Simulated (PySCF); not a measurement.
Input

```
{"job": {"kind": "nmr", "xc": "PBE0", "basis": "pcSseg-1"}, "charge": 0, "multiplicity": 1}
C     -1.747250    -0.598103    -0.236405
C     -1.516063     0.762986    -0.484339
C     -0.268651     1.328289    -0.346661
C      0.755473     0.478637     0.052180
N      2.085152     0.629662     0.298177
N      2.615168    -0.548299     0.663735
N      1.727821    -1.446427     0.671913
C      0.532764    -0.899157     0.303719
C     -0.740947    -1.447828     0.157145
H     -2.748988    -0.981218    -0.361012
H     -2.345586     1.382079    -0.792140
H     -0.092259     2.375689    -0.537465
H      2.655015     1.457598     0.240212
H     -0.912327    -2.494381     0.348776
```

Command:

```sh
OMP_NUM_THREADS=1 python probes_run.py task.json out
```

Geometry: GFN2-xTB.

Level of theory: PBE0/pcSseg-1, SCF density, gas phase, non-relativistic (PySCF).

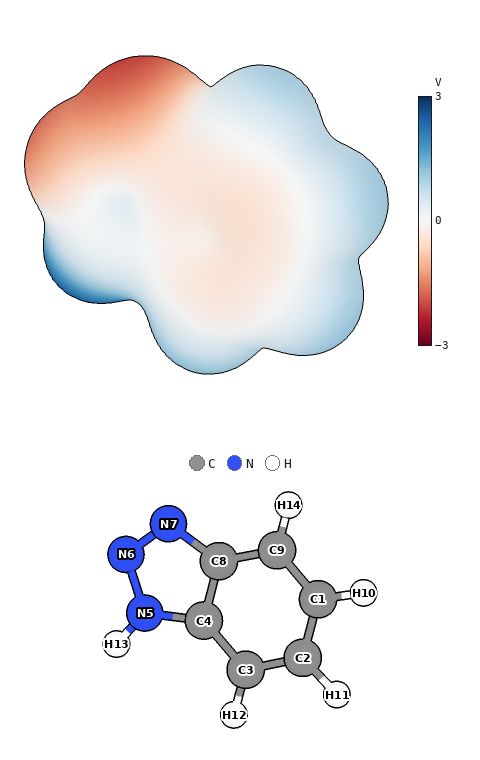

C6H5N3. The molecular electrostatic potential painted on the density surface at 0.002 e/bohr³, seen at a tilt; red is negative and blue positive. The bare structure is drawn below in the same view.

> Which sites attract a positive test charge, and which a negative one?

A positive charge is drawn to the negative regions and a negative charge to the positive ones. The most negative region (about −2.0 V, or −46 kcal/mol for a unit charge) lies over N7, the most positive (about +2.7 V, or +62 kcal/mol for a unit charge) over H13. N7 is a likely acceptor of a hydrogen bond.

> What dipole moment does the calculation give?

Its dipole moment is 4.05 D.

Run time: the PBE0/pcSseg-1 NMR shielding run behind this (14 atoms in its input) took 23 s on one thread (processor not recorded).
